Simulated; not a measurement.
VPS3: single-point calculation

VPS3 (P4mm, 5 atoms in the cell), computed with DFT, PBE, plane waves, PAW, spin-polarised.

The structure was built on a prototype by a generator; it need not be a known phase. Figures and captions count atoms from 1; the log counts them from 0 in places.

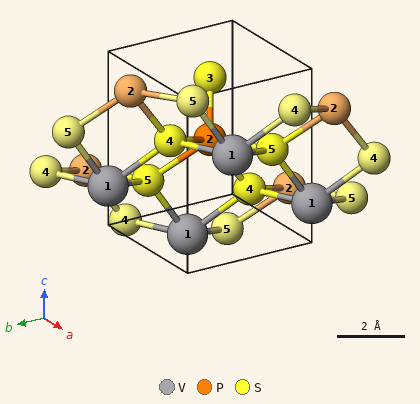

The structure as given in the input (ball-and-stick view of the cell of the calculation, seen at an oblique angle; neighbours outside the cell are drawn fainter; atoms are numbered from 1 in the order of the input). An atom can appear more than once, as a periodic image.

The input:
```yaml
crystal:
  lattice:
    - [4.4078178689, 0.0, 0.0]
    - [0.0, 4.4078178689, 0.0]
    - [0.0, 0.0, 5.6286306608]
  atoms:
    - { symbol: V, position: [0.0, 0.0, 0.2247986701], spin: 2.38 }
    - { symbol: P, position: [0.5, 0.5, 0.5435524234] }
    - { symbol: S, position: [0.5, 0.5, 0.8991471297] }
    - { symbol: S, position: [0.0, 0.5, 0.3962508884] }
    - { symbol: S, position: [0.5, 0.0, 0.3962508884] }
basis:
  ecutwfc: 420
  ecutrho_ratio: 6
kpoints:
  mp_grid: { grid: [8, 8, 8] }
hamiltonian:
  xc: pbe
scf:
  occupations: { method: gaussian, width: 0.1 }
output:
  forces: true
  eigenvalues: true
  stress: true
magnetization:
  spin_polarized: true
```

Launched with:
```bash
dft run input.yaml --threads 1 --pin off --max-ram 2560MiB --backend cpu --events-out ev --progress --plain --runs-dir out
```

What the program printed:
```
Engine: dft, aarch64-unknown-linux-gnu
Pseudopotentials: kind: paw
Pseudopotential: V, paw, valence charge 13, recommended cutoff 420 eV (normal), V.paw
Pseudopotential: P, paw, valence charge 5, recommended cutoff 420 eV (normal), P.paw
Pseudopotential: S, paw, valence charge 6, recommended cutoff 420 eV (normal), S.paw
Functional definition: PBE
  parameter kappa = 0.804
  parameter beta = 0.06672455060314922
  exchange = pbe_x(kappa = kappa, mu = beta*pi^2/3)
  correlation = pbe_c(beta = beta)
Crystal: 5 atoms, lattice volume = 109.358 Å³
Basis set: ecut = 420 eV, 2115 PW (Γ), exchange–correlation on 80×80×96 points (8 copies of the dense FFT grid, shifted against one another)
Bands: 25, of which v1, the nominal top of the filled ones, is band 18 counted from 1 (17 counted from 0)
Symmetry: 8 space group operations
Space group: P4mm (ITA 99), of the structure as read, at distance tolerance 4.8e-5 Å
Magnetic group: BNS 99.163 (UNI 823), of the structure as read, at distance tolerance 4.8e-5 Å
k-points: 75 of 512 (time reversal used)
Non-local potential: V, projectors of the file, l = 0: 3, l = 1: 2, l = 2: 3, l = 3: 1
Non-local potential: P, projectors of the file, l = 0: 2, l = 1: 2, l = 2: 2
Non-local potential: S, projectors of the file, l = 0: 2, l = 1: 2, l = 2: 2
PAW form: soft (Blöchl's): semilocal exchange-correlation on the pseudo side does not see the compensation charge
PAW one-centre angular grid: V, 590 points (default); XC on 64 Gauss nodes
PAW one-centre angular grid: P, 110 points (default); XC on 64 Gauss nodes
PAW one-centre angular grid: S, 110 points (default); XC on 64 Gauss nodes
Initial density: superposition of atomic densities (chi_scale 0.1, normalization cell, long waves kept (reshape's long-wave potential 0.03 eV rms))
Starting moments: Σ|m| = 2.38 μB on 1 of 5 sites
Initial wavefunctions: pseudopotential atomic-orbital guess
Functional: x = pbe(κ = 0.804, μ = 0.2195149727645171), c = pbe(β = 0.06672455060314922)
SCF iter   1: F=—  HF=-6374.724135 eV  |F-HF|=—  |Δ(HF+E_count)|=         —  Δρ=3.82e-2 (↑3.82e-2 ↓2.10e-2)  dr2=5.25e0  dr2_m=2.51e-1  M=2.675 μB ∫|m|=2.992 μB  β_m=0.30  ethr=3.10e-3  ⟨swp⟩=6.9  Hψ=18915  notcnv=0
Mixer restart at iter 1: flushing history
preconditioner: auto → Kerker (q_TF=auto, 2.267 Å⁻¹)  [metal: Δε(μ)=0.029 eV  Ē_g=8.357 eV  σ=0.100 eV  W_gap=0.16  n_scr=20 (ndim 8)  ℏωp=18.8 eV  f_vac=0.029  D(μ)=2.19/eV (n_scr^D=14)]
spin=Collinear: Kerker preconditioning applied to the charge; magnetization (m = ρ↑ − ρ↓) channel mixes plain (no charge-response kernel on spin).
SCF iter   2: F=—  HF=-6374.965689 eV  |F-HF|=—  |Δ(HF+E_count)|=   2.42e-1  Δρ=2.09e-2 (↑2.09e-2 ↓1.56e-2)  dr2=2.32e0  dr2_m=5.39e-2  M=2.511 μB ∫|m|=2.898 μB  β_m=0.51  ethr=3.10e-3  ⟨swp⟩=2.7  Hψ=6985  notcnv=0  defer=299
SCF iter   3: F=—  HF=-6374.870981 eV  |F-HF|=—  |Δ(HF+E_count)|=   9.47e-2  Δρ=6.91e-3 (↑6.91e-3 ↓5.91e-3)  dr2=3.48e-1  dr2_m=5.63e-3  M=2.460 μB ∫|m|=2.900 μB  β_m=0.62  ethr=3.10e-3  ⟨swp⟩=2.5  Hψ=6130  notcnv=0  defer=299
SCF iter   4: F=—  HF=-6374.785122 eV  |F-HF|=—  |Δ(HF+E_count)|=   8.59e-2  Δρ=5.77e-3 (↑5.77e-3 ↓1.96e-3)  dr2=6.26e-2  dr2_m=6.71e-3  M=2.438 μB ∫|m|=2.861 μB  β_m=0.74  ethr=9.68e-4  ⟨swp⟩=3.9  Hψ=8201  notcnv=0  defer=267
SCF iter   5: F=—  HF=-6374.818609 eV  |F-HF|=—  |Δ(HF+E_count)|=         —  Δρ=2.41e-3 (↑2.41e-3 ↓9.96e-4)  dr2=2.13e-2  dr2_m=1.23e-3  M=2.436 μB ∫|m|=2.843 μB  β_m=0.74  ethr=1.74e-4  ⟨swp⟩=2.8  Hψ=7008  notcnv=0  defer=267
Mixer restart at iter 5: flushing history
SCF iter   6: F=—  HF=-6374.821290 eV  |F-HF|=—  |Δ(HF+E_count)|=   2.68e-3  Δρ=1.06e-3 (↑1.06e-3 ↓6.50e-4)  dr2=6.45e-3  dr2_m=1.79e-4  M=2.444 μB ∫|m|=2.853 μB  β_m=0.78  ethr=5.90e-5  ⟨swp⟩=2.6  Hψ=6209  notcnv=0  defer=267
SCF iter   7: F=—  HF=-6374.822155 eV  |F-HF|=—  |Δ(HF+E_count)|=   8.65e-4  Δρ=5.66e-4 (↑5.66e-4 ↓4.22e-4)  dr2=3.30e-3  dr2_m=3.77e-5  M=2.442 μB ∫|m|=2.847 μB  β_m=0.89  ethr=1.79e-5  ⟨swp⟩=2.4  Hψ=6464  notcnv=0  defer=265
SCF iter   8: F=—  HF=-6374.823532 eV  |F-HF|=—  |Δ(HF+E_count)|=   1.38e-3  Δρ=5.45e-4 (↑5.45e-4 ↓1.85e-4)  dr2=1.21e-3  dr2_m=4.50e-5  M=2.446 μB ∫|m|=2.854 μB  β_m=0.94  ethr=9.16e-6  ⟨swp⟩=2.1  Hψ=5146  notcnv=0  defer=265
SCF iter   9: F=—  HF=-6374.823807 eV  |F-HF|=—  |Δ(HF+E_count)|=   2.75e-4  Δρ=4.88e-4 (↑4.88e-4 ↓9.95e-5)  dr2=4.20e-4  dr2_m=4.69e-5  M=2.443 μB ∫|m|=2.848 μB  β_m=0.97  ethr=3.35e-6  ⟨swp⟩=2.4  Hψ=6293  notcnv=0  defer=269
SCF iter  10: F=—  HF=-6374.823916 eV  |F-HF|=—  |Δ(HF+E_count)|=   1.09e-4  Δρ=1.74e-4 (↑1.74e-4 ↓4.25e-5)  dr2=6.45e-5  dr2_m=5.60e-6  M=2.444 μB ∫|m|=2.849 μB  β_m=0.99  ethr=1.17e-6  ⟨swp⟩=2.4  Hψ=5454  notcnv=0  defer=270
SCF iter  11: F=—  HF=-6374.823933 eV  |F-HF|=—  |Δ(HF+E_count)|=   1.72e-5  Δρ=2.28e-5 (↑2.28e-5 ↓9.03e-6)  dr2=1.58e-6  dr2_m=1.09e-7  M=2.445 μB ∫|m|=2.850 μB  β_m=0.99  ethr=1.79e-7  ⟨swp⟩=2.4  Hψ=5833  notcnv=0  defer=270
SCF iter  12: F=—  HF=-6374.823934 eV  |F-HF|=—  |Δ(HF+E_count)|=   7.64e-7  Δρ=3.24e-6 (↑3.24e-6 ↓2.82e-6)  dr2=6.12e-8  dr2_m=1.56e-9  M=2.445 μB ∫|m|=2.850 μB  β_m=1.00  ethr=4.40e-9  ⟨swp⟩=2.3  Hψ=6157  notcnv=0  defer=270
SCF iter  13: F=-6374.823934 eV  HF=-6374.823934 eV  |F-HF|=6.80e-9  |Δ(HF+E_count)|=   3.15e-8  Δρ=2.06e-6 (↑2.06e-6 ↓1.26e-6)  dr2=1.61e-8  dr2_m=3.22e-10  M=2.445 μB ∫|m|=2.850 μB  ethr=1.70e-10  ⟨swp⟩=9.5  Hψ=20157  notcnv=0
SCF 1 converged in 13 iterations: F = -6374.823934 eV  dr2 = 1.61e-8
  greatest PAW one-centre occupation: 0.999 electrons in one spin orbital (limit 2), on the V atom at site 0 (counted from 0), in its partial waves of l = 0
```

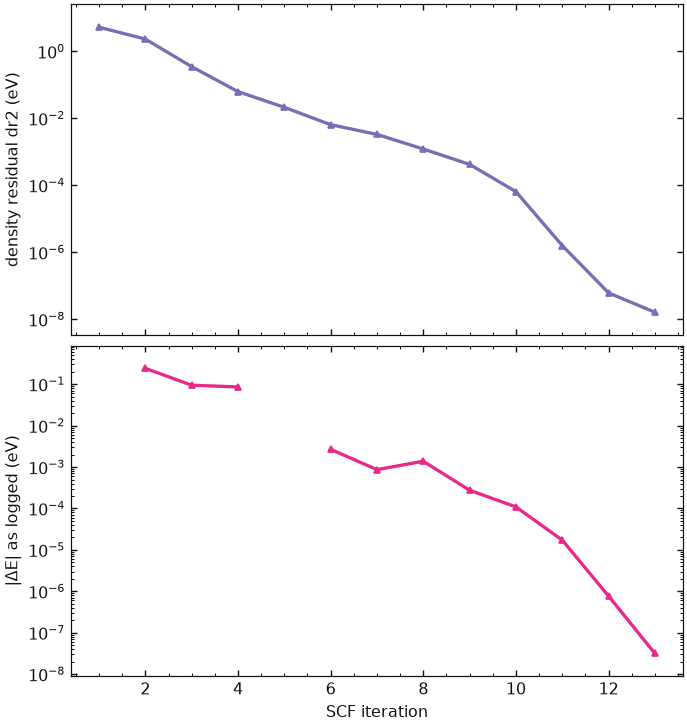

Convergence of the self-consistent field: density residual dr2 and size of the energy change against the SCF iteration. The residual falls at every step.

```
SCF converged after 13 iterations
Magnetization: 2.4447 μB (19.2224 up, 16.7776 down)
Absolute magnetization: 2.8504 μB (∫|ρ↑−ρ↓|, with the PAW one-centre terms)
Spin contamination: 0.1295 ħ² per cell (⟨S²⟩ above its minimum at these occupations)
Per-site moments (μB) at R_I (Å): [(2.0646859521192518, 0.9924478368395889), (-0.0011728295134243087, 0.8256233975130697), (0.014100936266342137, 0.8256233975130697), (-0.07237094738616706, 0.9713154277937094), (-0.07237094738616709, 0.9713154277937094)]
Free energy (F): -6374.823934 eV
Harris-Foulkes:  -6374.823934 eV  (|F-HF|=6.80e-9)
Internal energy: -6374.814898 eV  (E = F + TS)
E sigma→0 (E₀):  -6374.819416 eV
Entropy (-TS):   -0.009035 eV (-1.807 meV/atom)
Fermi energy:    6.344373 eV
--- Per-component energies (eV) ---
  E_band       = -296.653945
  E_kinetic    = 725.519675
  E_local      = -2379.682096  (includes V_loc(G=0)·N_el)
  E_nonlocal   = 78.557899
  E_hartree    = 994.622116
  E_xc         = -481.180277
  E_vxc        = -485.637356  (∫ρ·V_xc dr)
  E_paw        = -3485.978505  (= ΣΔE_a)
  E_vpaw       = -224.661126  (= ΣTr[D̂ρ^β])
  E_aug_tail   = 0.000068  (compensation charges beyond the density's cutoff)
  E_ewald      = -1826.673779
  E_smearing   = -0.009035  (= −TS)
  E_closure    = -0.000000  (closes the sum)
  Σ components = -6374.823934   (vs F -6374.823934, Δ=0.00e0)
--- Forces (eV/Å), atoms counted from 1 ---
  atom   1  V     -0.00000000     0.00000000    -0.00013902
  atom   2  P     -0.00000000     0.00000000    -0.00459394
  atom   3  S      0.00000000     0.00000000     0.00377766
  atom   4  S      0.00000000     0.00000000     0.00049846
  atom   5  S     -0.00000000     0.00000000     0.00049846
  max |Σ_I F_I| component: 4.16e-5 eV/Å
--- Stress (GPa, compression-positive) ---
       -0.008161       0.000000      -0.000000
        0.000000      -0.008161       0.000000
        0.000000       0.000000      -0.039228
  P = ⅓ Tr σ = -0.0185 GPa (-0.185 kbar)
--- Band table (eV; the first three rows and the last of 150) ---
  k-point 0 ↑: bands = ["-58.8304", "-32.7693", "-32.6855", "-32.6855", "-9.7524", "-6.7916", "-6.1709", "-2.3109", "-0.7887", "-0.7887", "2.2938", "3.1031", "3.1564", "3.2473", "3.2473", "4.8056", "4.8056", "5.1953", "6.2025", "7.2131", "7.2131", "8.0483", "8.4392", "8.7723", "8.7723"]
  k-point 1 ↑: bands = ["-58.8304", "-32.7693", "-32.6855", "-32.6855", "-9.7353", "-6.8523", "-6.1702", "-2.2020", "-0.7823", "-0.7823", "2.1913", "3.1333", "3.1439", "3.2539", "3.2539", "4.7092", "4.7092", "5.1964", "6.1540", "7.2425", "7.2425", "8.0491", "8.6499", "8.9443", "8.9443"]
  k-point 2 ↑: bands = ["-58.8304", "-32.7693", "-32.6855", "-32.6855", "-9.6923", "-6.9946", "-6.1687", "-1.9301", "-0.7665", "-0.7665", "1.9271", "3.1140", "3.2191", "3.2727", "3.2727", "4.4966", "4.4966", "5.1989", "6.0677", "7.2943", "7.2943", "8.0510", "9.1028", "9.3922", "9.3922"]
  k-point 74 ↓: bands = ["-56.5905", "-30.5575", "-30.5575", "-30.3743", "-7.8708", "-7.4404", "-7.4404", "-4.8220", "0.2108", "1.4734", "1.4734", "1.5113", "3.8202", "4.7065", "5.1244", "5.1244", "5.7508", "7.0842", "7.0842", "7.6644", "8.5966", "8.5966", "8.9246", "9.2728", "9.9865"]
```

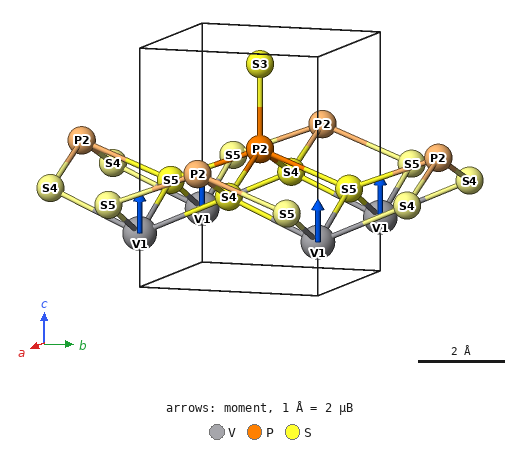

Magnetic moments of the sites as blue arrows (ball-and-stick view of the cell of the calculation, seen slightly off an axis; neighbours outside the cell are drawn fainter; atoms are numbered from 1 in the order of the input); small moments hardly show. The run is collinear, so the axis drawn is arbitrary. Site moments: V1 (2.06 μB); S4, S5 (−0.07 μB). They are counted near the atoms and needn't add up to the moment of the cell.

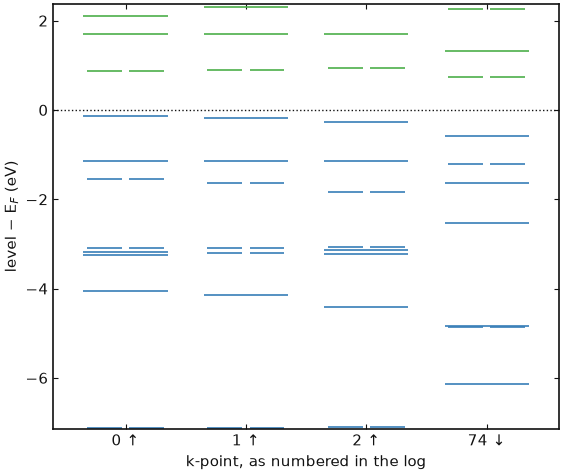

Kohn–Sham levels near the Fermi level (dotted) at the few k-points that the log prints; levels within 0.02 eV of each other stand side by side. The system is metallic on the full mesh.

Key numbers:

| quantity | value |
| --- | --- |
| outcome | converged |
| space group (tolerance 0.01 Å) | P4mm (99) |
| electrons treated | 36 |
| free energy | −6374.8239 eV |
| Fermi energy | 6.344 eV |
| gap on the k-point mesh | none (metallic) |
| net moment of the cell | 2.44 μB |
| integrated absolute moment | 2.85 μB |
| pressure | −0.02 GPa |
| largest force (length of the vector) | 0.005 eV/Å |
| hardware | 1 thread of Arm Neoverse V1, 24 GiB of memory available, shared host |
| wall time | 63 s |
| peak memory | 0.61 GiB |

Settings chosen away from the usual ones: basis.ecutrho_ratio set to 6.
